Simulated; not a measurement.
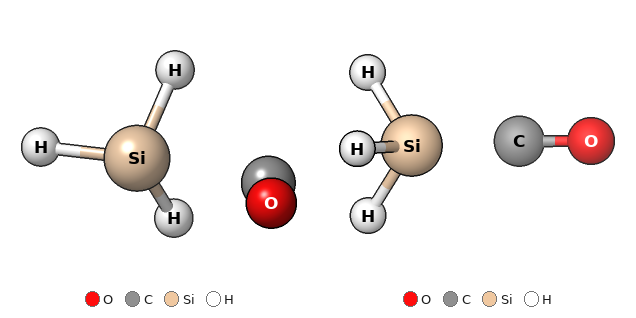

The picture comes from a calculation with the program.

The same structure drawn twice, from different directions.

Charge −1, singlet.

What does the picture show?

It has 6 atoms: 1 carbon, 3 hydrogen, 1 oxygen and 1 silicon (CH₃OSi⁻). Judged by distances it falls into 2 fragments: CO, SiH3. This geometry has Cs symmetry. Coordination: 1 Si trigonal pyramidal.

Run time: the run behind this (6 atoms in its input) took 24 s of wall time on 2 threads of Intel Xeon Platinum 8259CL. The host was shared with other jobs. The program was a development build.
